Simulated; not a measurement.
# Diamond(111) ending in OH: the two faces of one slab

A diamond(111) slab of 6 atomic planes whose upper face ends in OH on 75 % of the surface atoms and hydrogen on the rest, and whose lower face ends in hydrogen (a = 2.522 Å in the plane for the 1 × 1 cell; the run's own cell, to which the k-points belong, is 2 × 2). Each panel weighs the states by their share in the outer region on that side and the vacuum beyond, unfolded onto the zone of the 1 × 1 surface cell. Taken from a PBE calculation by the program (a plane-wave cutoff of 420 eV and 6 × 6 × 1 k-points). Zero is the highest filled state on the path.

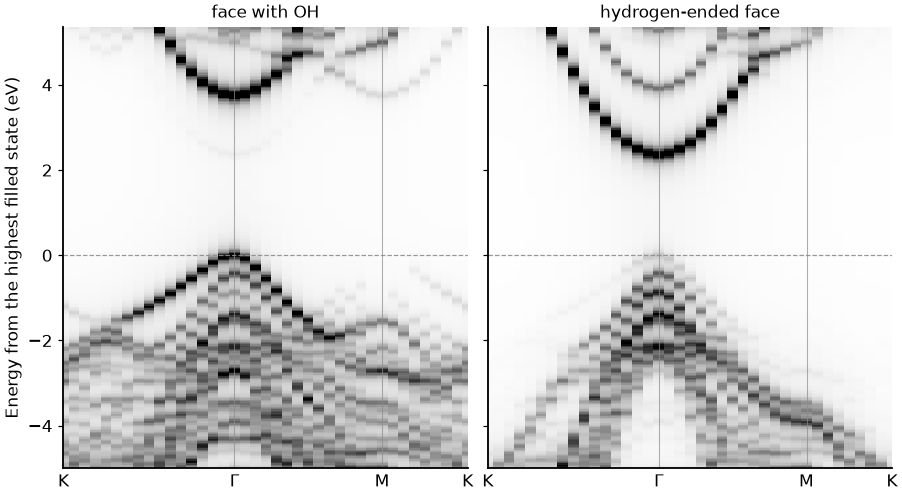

Some levels keep to one side. These, for example, have over 60 % of the weight in the outer layers of one face and under 10 % in those of the other:

```
            held by  point  energy (eV)  share there (%)  share at the other face (%)
       face with OH      M        −1.55               89                            1
       face with OH      K        −2.53               88                            1
       face with OH      Γ        −4.32               90                            3
hydrogen-ended face      Γ         2.36               86                            1
```

For comparison, half of the levels shown have more than 33 % of their weight in the outer layers with OH and more than 27 % in those of the other face. In so thin a slab bulk bands appear as separate lines too, which reach both faces. Empty levels, the lowest ones included, can lie mostly in the vacuum beyond the atoms, which counts to the nearer face. For this picture levels are drawn 160 meV wide (full width at half height); dark means much weight. Each panel has its own colour scale. Spin–orbit coupling is left out.

Cost of the run (SCF, states at listed k-points and DOS, PBE, H8C24O3, 35 atoms, k-mesh 6×6×1, cutoff 420 eV): 2.4 min of wall time on 4 threads of Arm Neoverse V1, shared host.
